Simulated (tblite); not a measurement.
# Run report: C₃H₆O, geometry relaxation

- system: C₃H₆O
- method: GFN2-xTB geometry optimisation, gas phase (tblite 0.8.0)

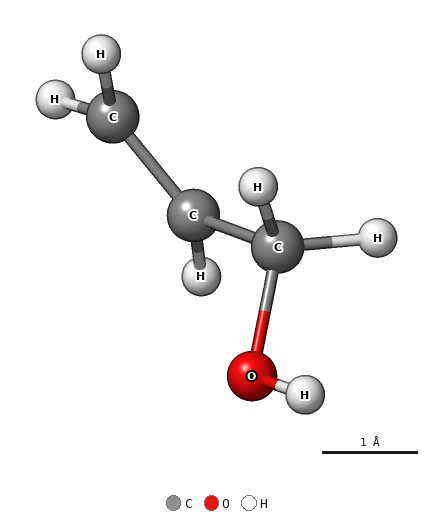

*The input geometry (ball-and-stick view, seen at a tilt).*

Bond lengths as drawn: C–C 1.34 to 1.49 Å, C–H 1.07 to 1.10 Å, C–O 1.43 Å and H–O 0.98 Å.

The input
```
{"job": {"xc": "GFN2-xTB", "basis": "xTB", "kind": "relax"}, "charge": 0, "multiplicity": 1}
C      1.476400     0.641500    -0.502600
C      0.544200    -0.312000    -0.347200
C     -0.648400    -0.202900     0.533200
O     -1.793000    -0.472100    -0.281200
H      2.317400     0.487400    -1.150800
H      1.384100     1.602500    -0.002100
H      0.667200    -1.254000    -0.874100
H     -0.757900     0.807900     0.960600
H     -0.605700    -0.934400     1.342900
H     -2.575500    -0.359100     0.298800
```

The first line tells a small driver script what to run in tblite; the rest is the geometry in Å.

Launched with:
```bash
OMP_NUM_THREADS=1 python <driver script> task.json out
```

Log
```
step      E/eV     max force
  0    -367.16380    1.666
  1    -367.19066    1.382
  2    -367.20649    0.238
  3    -367.20912    0.172
  4    -367.21242    0.120
  5    -367.21389    0.107
  6    -367.21472    0.099
  7    -367.21549    0.079
  8    -367.21594    0.055
  9    -367.21615    0.045
 10    -367.21627    0.038
 11    -367.21627    0.038
 12    -367.21633    0.033
 13    -367.21656    0.036
 14    -367.21662    0.031
 15    -367.21677    0.035
 16    -367.21688    0.033
 17    -367.21697    0.030
 18    -367.21705    0.030
 19    -367.21717    0.029
 20    -367.21729    0.036
 21    -367.21742    0.040
 22    -367.21754    0.029
 23    -367.21763    0.029
 24    -367.21770    0.034
 25    -367.21779    0.039
 26    -367.21794    0.048
 27    -367.21820    0.062
 28    -367.21858    0.065
 29    -367.21895    0.052
 30    -367.21921    0.052
 31    -367.21939    0.050
 32    -367.21966    0.055
 33    -367.22013    0.055
 34    -367.22065    0.046
 35    -367.22094    0.055
 36    -367.22118    0.056
 37    -367.22142    0.043
 38    -367.22150    0.030
 39    -367.22156    0.021
 40    -367.22165    0.023
 41    -367.22175    0.019
 42    -367.22180    0.017
 43    -367.22183    0.016
 44    -367.22185    0.016
 45    -367.22189    0.019
 46    -367.22195    0.021
 47    -367.22200    0.017
 48    -367.22203    0.016
 49    -367.22204    0.011
 50    -367.22205    0.011
 51    -367.22206    0.007
 52    -367.22207    0.004
 53    -367.22207    0.004
```

Trajectory as extended XYZ (Å, eV, eV/Å), 12 frames, from step=0 to step=53
```
10
Properties=species:S:1:pos:R:3:forces:R:3 step=0 energy=-367.16380
C     1.4764    0.6415   -0.5026   -1.2000  -0.6250   0.3270
C     0.5442   -0.3120   -0.3472    1.4780   0.7470  -0.1830
C    -0.6484   -0.2029    0.5332   -0.5940   0.2820  -0.4990
O    -1.7930   -0.4721   -0.2812   -0.5100   0.1030   0.8040
H     2.3174    0.4874   -1.1508    0.0730   0.0730  -0.0010
H     1.3841    1.6025   -0.0021    0.1170  -0.3040  -0.1560
H     0.6672   -1.2540   -0.8741   -0.2030   0.1420   0.1250
H    -0.7579    0.8079    0.9606    0.2530  -0.1150  -0.0080
H    -0.6057   -0.9344    1.3429    0.1220  -0.1480   0.1850
H    -2.5755   -0.3591    0.2988    0.4640  -0.1540  -0.5950
10
Properties=species:S:1:pos:R:3:forces:R:3 step=4 energy=-367.21242
C     1.4629    0.6389   -0.5039   -0.0670   0.0340   0.0520
C     0.5621   -0.3092   -0.3403   -0.0290  -0.0650  -0.0350
C    -0.6593   -0.1989    0.5202    0.0040   0.0450   0.0460
O    -1.8000   -0.4735   -0.2699   -0.1050  -0.0100   0.0450
H     2.3141    0.4945   -1.1430    0.0770   0.0210  -0.0230
H     1.3885    1.5915   -0.0065    0.0050   0.0140   0.0190
H     0.6567   -1.2480   -0.8683   -0.0660  -0.0110   0.0290
H    -0.7407    0.8056    0.9603    0.1100   0.0070  -0.0190
H    -0.5961   -0.9323    1.3421    0.0640   0.0110  -0.0030
H    -2.5793   -0.3641    0.2868    0.0060  -0.0470  -0.1100
10
Properties=species:S:1:pos:R:3:forces:R:3 step=9 energy=-367.21615
C     1.4592    0.6390   -0.5027    0.0030  -0.0180  -0.0030
C     0.5579   -0.3112   -0.3443    0.0090   0.0090  -0.0080
C    -0.6596   -0.1962    0.5220    0.0220   0.0040  -0.0070
O    -1.8021   -0.4751   -0.2665    0.0240   0.0100  -0.0040
H     2.3180    0.5011   -1.1383   -0.0150   0.0040   0.0200
H     1.3872    1.5917   -0.0021   -0.0250  -0.0370   0.0050
H     0.6428   -1.2541   -0.8654   -0.0100   0.0100  -0.0150
H    -0.7195    0.8108    0.9575   -0.0140   0.0050  -0.0060
H    -0.5837   -0.9290    1.3431    0.0020   0.0240   0.0070
H    -2.5914   -0.3724    0.2742    0.0050  -0.0110   0.0110
10
Properties=species:S:1:pos:R:3:forces:R:3 step=14 energy=-367.21662
C     1.4588    0.6368   -0.5027    0.0260   0.0170   0.0040
C     0.5582   -0.3123   -0.3444   -0.0170  -0.0130  -0.0220
C    -0.6579   -0.1945    0.5213   -0.0090   0.0020   0.0010
O    -1.8000   -0.4738   -0.2671    0.0080  -0.0010  -0.0030
H     2.3182    0.5018   -1.1365    0.0060  -0.0010  -0.0020
H     1.3828    1.5866    0.0003   -0.0080   0.0090   0.0210
H     0.6403   -1.2526   -0.8689   -0.0110  -0.0230  -0.0160
H    -0.7206    0.8121    0.9561    0.0040   0.0250  -0.0090
H    -0.5824   -0.9242    1.3442    0.0000  -0.0030   0.0190
H    -2.5886   -0.3751    0.2754    0.0000  -0.0120   0.0060
10
Properties=species:S:1:pos:R:3:forces:R:3 step=19 energy=-367.21717
C     1.4605    0.6344   -0.5002   -0.0160  -0.0120  -0.0030
C     0.5570   -0.3145   -0.3503    0.0120   0.0130   0.0220
C    -0.6559   -0.1912    0.5203   -0.0170  -0.0010  -0.0120
O    -1.7977   -0.4737   -0.2667   -0.0160  -0.0110   0.0110
H     2.3207    0.5039   -1.1340   -0.0030   0.0110   0.0090
H     1.3773    1.5808    0.0100    0.0240  -0.0160  -0.0020
H     0.6326   -1.2547   -0.8780   -0.0030   0.0190   0.0020
H    -0.7190    0.8195    0.9483    0.0170  -0.0070  -0.0150
H    -0.5813   -0.9157    1.3493    0.0080   0.0150  -0.0130
H    -2.5853   -0.3840    0.2788   -0.0070  -0.0100   0.0010
10
Properties=species:S:1:pos:R:3:forces:R:3 step=24 energy=-367.21770
C     1.4611    0.6314   -0.4973    0.0140   0.0070   0.0060
C     0.5552   -0.3154   -0.3533   -0.0070   0.0030  -0.0160
C    -0.6573   -0.1877    0.5163    0.0090   0.0030   0.0010
O    -1.8009   -0.4790   -0.2640   -0.0010  -0.0050   0.0040
H     2.3233    0.5084   -1.1294    0.0010  -0.0200  -0.0050
H     1.3817    1.5724    0.0222    0.0120   0.0060   0.0070
H     0.6233   -1.2521   -0.8872    0.0110   0.0050  -0.0080
H    -0.7125    0.8275    0.9336   -0.0340   0.0020   0.0000
H    -0.5779   -0.9029    1.3521   -0.0010   0.0010   0.0010
H    -2.5871   -0.3979    0.2846   -0.0030  -0.0030   0.0110
10
Properties=species:S:1:pos:R:3:forces:R:3 step=28 energy=-367.21858
C     1.4685    0.6287   -0.4908   -0.0150  -0.0250   0.0140
C     0.5511   -0.3109   -0.3621    0.0050   0.0510  -0.0200
C    -0.6623   -0.1808    0.5085    0.0250  -0.0010   0.0000
O    -1.8109   -0.4932   -0.2584    0.0350   0.0040   0.0550
H     2.3289    0.5017   -1.1262   -0.0150  -0.0030   0.0290
H     1.4011    1.5630    0.0449    0.0100  -0.0270  -0.0330
H     0.6183   -1.2420   -0.9077   -0.0280   0.0320   0.0150
H    -0.7249    0.8416    0.9113   -0.0230  -0.0440  -0.0160
H    -0.5704   -0.8823    1.3560   -0.0140   0.0180  -0.0230
H    -2.5905   -0.4211    0.3020    0.0200  -0.0050  -0.0200
10
Properties=species:S:1:pos:R:3:forces:R:3 step=33 energy=-367.22013
C     1.4844    0.6173   -0.4740    0.0160   0.0280  -0.0110
C     0.5371   -0.2945   -0.3854    0.0020  -0.0310   0.0150
C    -0.6686   -0.1631    0.4923   -0.0120   0.0060   0.0120
O    -1.8200   -0.5292   -0.2405   -0.0030  -0.0360  -0.0410
H     2.3437    0.4883   -1.1074    0.0290  -0.0220  -0.0090
H     1.4412    1.5334    0.0906    0.0040   0.0430   0.0090
H     0.5843   -1.2103   -0.9555   -0.0440  -0.0100  -0.0180
H    -0.7532    0.8695    0.8565   -0.0070   0.0350   0.0330
H    -0.5522   -0.8282    1.3638    0.0260  -0.0160   0.0160
H    -2.5878   -0.4787    0.3371   -0.0120   0.0030  -0.0060
10
Properties=species:S:1:pos:R:3:forces:R:3 step=38 energy=-367.22150
C     1.4960    0.6146   -0.4669   -0.0090  -0.0120   0.0040
C     0.5299   -0.2804   -0.3942    0.0000   0.0140  -0.0050
C    -0.6742   -0.1522    0.4867   -0.0010  -0.0020   0.0130
O    -1.8207   -0.5617   -0.2321    0.0070   0.0070   0.0100
H     2.3576    0.4698   -1.0954   -0.0090   0.0060  -0.0080
H     1.4717    1.5262    0.1090    0.0040  -0.0230  -0.0050
H     0.5500   -1.1861   -0.9833    0.0100   0.0110   0.0030
H    -0.7808    0.8847    0.8368   -0.0010  -0.0090   0.0020
H    -0.5349   -0.8017    1.3678    0.0110   0.0130   0.0140
H    -2.5858   -0.5086    0.3492   -0.0120  -0.0050  -0.0270
10
Properties=species:S:1:pos:R:3:forces:R:3 step=43 energy=-367.22183
C     1.4989    0.6117   -0.4649    0.0010   0.0050   0.0020
C     0.5266   -0.2762   -0.3970    0.0000  -0.0030   0.0050
C    -0.6755   -0.1489    0.4877    0.0020   0.0010  -0.0010
O    -1.8190   -0.5699   -0.2285    0.0060  -0.0110  -0.0050
H     2.3589    0.4664   -1.0954   -0.0110   0.0010  -0.0120
H     1.4811    1.5190    0.1166    0.0060   0.0010   0.0100
H     0.5423   -1.1775   -0.9924   -0.0030  -0.0020   0.0020
H    -0.7882    0.8892    0.8314    0.0010   0.0030  -0.0010
H    -0.5268   -0.7896    1.3740   -0.0110   0.0010   0.0010
H    -2.5894   -0.5195    0.3460    0.0090   0.0060   0.0000
10
Properties=species:S:1:pos:R:3:forces:R:3 step=48 energy=-367.22203
C     1.5003    0.6111   -0.4630    0.0010  -0.0010  -0.0030
C     0.5254   -0.2740   -0.3963    0.0100  -0.0010   0.0050
C    -0.6759   -0.1473    0.4887    0.0030  -0.0050   0.0040
O    -1.8149   -0.5798   -0.2280    0.0000   0.0070   0.0060
H     2.3539    0.4653   -1.1018    0.0040   0.0070   0.0000
H     1.4909    1.5142    0.1256    0.0010  -0.0030  -0.0030
H     0.5367   -1.1723   -0.9965   -0.0050   0.0030  -0.0010
H    -0.7931    0.8923    0.8271   -0.0090  -0.0060  -0.0120
H    -0.5270   -0.7819    1.3791   -0.0020  -0.0040   0.0030
H    -2.5875   -0.5230    0.3426   -0.0030   0.0020   0.0000
10
Properties=species:S:1:pos:R:3:forces:R:3 step=53 energy=-367.22207
C     1.5020    0.6101   -0.4619    0.0020   0.0000   0.0010
C     0.5252   -0.2731   -0.3968   -0.0010  -0.0010  -0.0010
C    -0.6762   -0.1464    0.4883    0.0010   0.0000  -0.0010
O    -1.8146   -0.5837   -0.2263   -0.0020  -0.0040   0.0000
H     2.3548    0.4654   -1.1021    0.0010   0.0020   0.0010
H     1.4956    1.5108    0.1303    0.0000  -0.0010  -0.0010
H     0.5323   -1.1687   -1.0009    0.0010  -0.0010  -0.0010
H    -0.7973    0.8943    0.8211    0.0000   0.0010   0.0010
H    -0.5259   -0.7771    1.3813    0.0000   0.0000   0.0010
H    -2.5871   -0.5270    0.3444   -0.0010   0.0030   0.0000
```

Results in brief

| quantity | value |
| --- | --- |
| outcome | converged |
| total energy | −367.2221 eV |
| hardware | 1 CPU thread, shared host |
| peak memory | 0.18 GiB |

The GFN2-xTB geometry optimisation behind this (10 atoms in its input) took 0.15 s on one thread of Arm Neoverse V1. The machine was shared, so the time is rough.
